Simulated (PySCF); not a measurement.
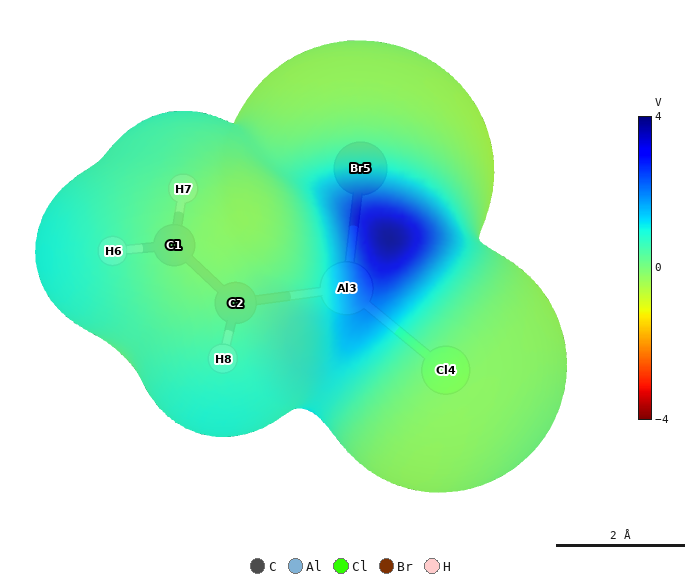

C2H3AlBrCl (SMILES C=[CH][Al]([Cl])[Br]). The molecular electrostatic potential painted on the density surface at 0.002 e/bohr³, seen at a tilt; the colour scale runs from red (negative) to blue (positive).

Geometry: GFN2-xTB.

The calculation used PySCF, CAM-B3LYP/def2-SVPD, SCF density, gas phase.

```yaml
atoms:
  - { symbol: C, position_ang: [-1.3605, 0.4996, 0.0092] }
  - { symbol: C, position_ang: [-0.5459, -0.5537, -0.0314] }
  - { symbol: Al, position_ang: [1.4113, -0.3201, -0.0073] }
  - { symbol: Cl, position_ang: [2.7759, -1.8130, -0.0689] }
  - { symbol: Br, position_ang: [2.1370, 1.8213, 0.0982] }
  - { symbol: H, position_ang: [-2.4389, 0.4124, -0.0027] }
  - { symbol: H, position_ang: [-0.9775, 1.5102, 0.0582] }
  - { symbol: H, position_ang: [-0.9925, -1.5472, -0.0798] }
```

Question: Where is the surface potential most negative and most positive?

Answer: The most negative region (about −0.5 V) lies over Br5, the most positive (about +3.5 V) over Al3.

Question: What dipole moment does the calculation give?

Answer: Its dipole moment is 1.91 D.

Cost: the TDDFT CAM-B3LYP/def2-SVPD run behind this (8 atoms in its input) took 40 s (wall time) on one thread of Arm Neoverse N1, with a peak memory of 0.69 GiB. The host was shared, so the time is rough.
